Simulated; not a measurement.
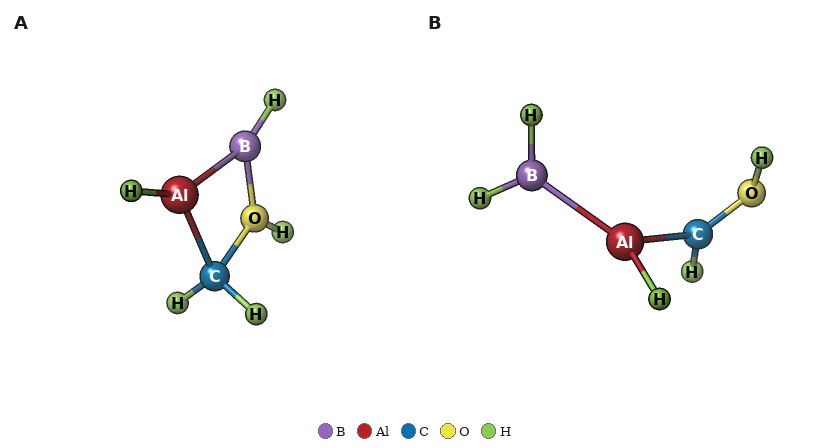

2 stationary structures of one formula. Charge +1, singlet. Geometries: PBE0-D4/def2-TZVP. Electronic energies: RHF-CCSD(T) (frozen core)/def2-TZVPP, without zero-point energy. No frequency run is at hand to confirm each as a minimum. Each is one conformer, not always the lowest.

### Which structure is the most stable?

A is lowest; B lies 145.5 kJ/mol above it.

Give E(B) − E(A) in kJ/mol at these levels too: RHF-CCSD(T) (frozen core)/def2-TZVPP; B3LYP-D4/def2-TZVPP; PBE0-D4/def2-TZVPP; PBE0-D4/def2-TZVP; PBE-D4/def2-TZVPP; ωB97M-V/def2-TZVPP; r2SCAN-D4/def2-TZVPP.

| level | E(B) − E(A) (kJ/mol) |
| --- | --- |
| RHF-CCSD(T) (frozen core)/def2-TZVPP | +145.5 |
| B3LYP-D4/def2-TZVPP | +131.8 |
| PBE0-D4/def2-TZVPP | +145.0 |
| PBE0-D4/def2-TZVP | +144.8 |
| PBE-D4/def2-TZVPP | +131.8 |
| ωB97M-V/def2-TZVPP | +148.0 |
| r2SCAN-D4/def2-TZVPP | +138.8 |

Time and hardware: 14 timed runs behind this (inputs of 9 atoms) needed 1.8 to 88 s of wall time each (median 3.8 s), on 2 threads of Arm Neoverse V2. The hosts were shared with other jobs. The program was a development build.
